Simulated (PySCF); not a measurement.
## Electronic structure of C$_{2}$H$_{11}$FSi$_{3}$ (SMILES C[Si]([SiH3])([SiH3])CF) in real space

The calculation's input:

```
{"job": {"kind": "nmr", "xc": "PBE0", "basis": "pcSseg-1"}, "charge": 0, "multiplicity": 1}
C     -1.200499    -0.983807     1.233160
Si    -0.018090    -0.042299     0.052470
Si     1.172217     1.598797     1.217697
Si     1.156891    -1.564914    -1.277844
C     -1.245139     0.905574    -1.115605
F     -0.518390     1.652633    -2.027878
H     -1.846291    -1.672692     0.694232
H     -0.635687    -1.566611     1.954972
H     -1.841367    -0.306748     1.792421
H      2.518385     1.113305     1.540768
H      1.329606     2.836939     0.454386
H      0.551019     1.972066     2.495025
H      1.079841    -1.274728    -2.710359
H      2.577153    -1.568222    -0.911526
H      0.684394    -2.945366    -1.110098
H     -1.886982     1.614663    -0.585576
H     -1.884058     0.243441    -1.706154
```

Launched as:

```sh
OMP_NUM_THREADS=1 python probes_run.py task.json out
```

Geometry: GFN2-xTB.

Theory: PBE0/pcSseg-1, SCF density, gas phase, non-relativistic in PySCF.

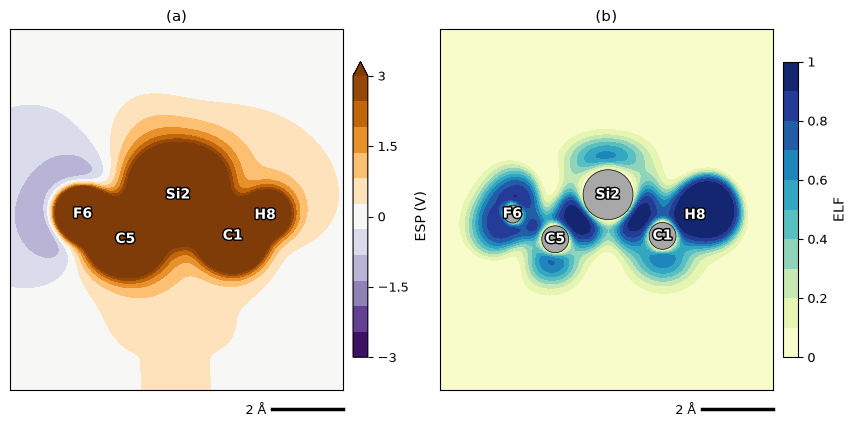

Figure 1. (a) molecular electrostatic potential; (b) electron localisation function on the plane of atoms Si2, C5 and F6. Grey discs cover the atomic cores in the ELF map.

### Interpret the plot.

- The section cuts through C, Si, F and H sites.
- C–F (1.39 Å): the ELF peaks at about 0.85 between the atoms, as expected for a shared but strongly polarised pair.
- C–Si (1.92 Å): the ELF peaks at about 0.95 between the atoms; a shared electron pair.
- C–H (1.09 Å): the ELF climbs to about 1 towards the hydrogen, as it does in any bond to H; a covalent bond by its length.
- The ELF also peaks beside F6, away from the bonds: lone-pair regions.
- In this plane, outside the dense part of the molecule, the potential is most negative (−1.3 V) near F6.

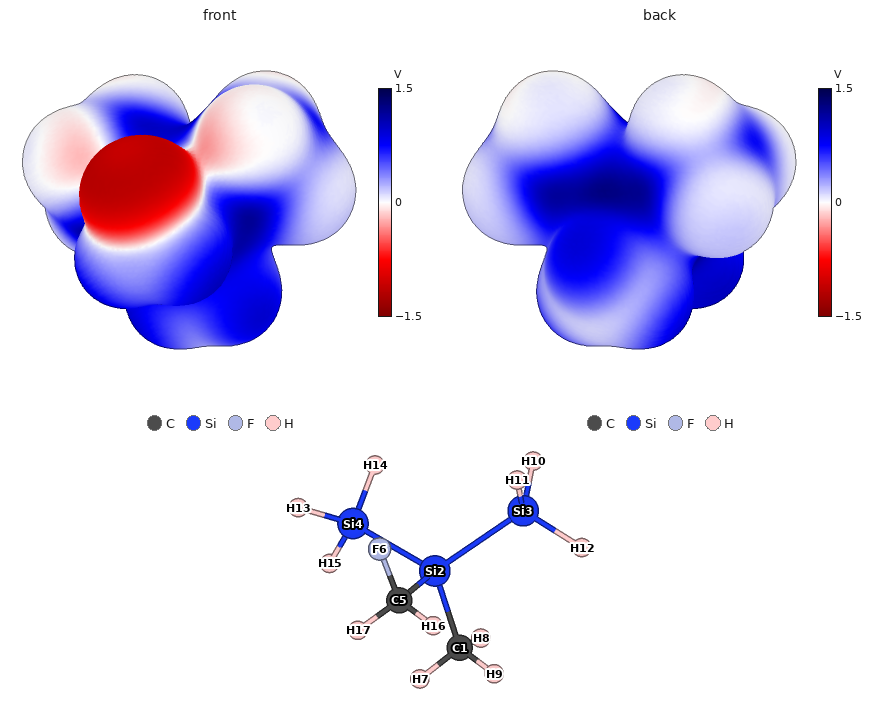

Figure 2. The molecular electrostatic potential painted on the density surface at 0.002 e/bohr³, seen from the front and from behind; red is negative and blue positive. The bare structure is drawn below in the same view.

### Which sites attract a positive test charge, and which a negative one?

A positive charge is drawn to the negative regions and a negative charge to the positive ones. The most negative region (about −1.1 V) lies over F6, the most positive (about +1.2 V) over Si2 and Si4.

### What dipole moment does the calculation give?

Its dipole moment is 2.22 D.

Time and hardware: the PBE0/pcSseg-1 NMR shielding run behind this (17 atoms in its input) needed 60 s on one thread of Arm Neoverse N1, with a peak memory of 0.82 GiB. The host was shared with other jobs.
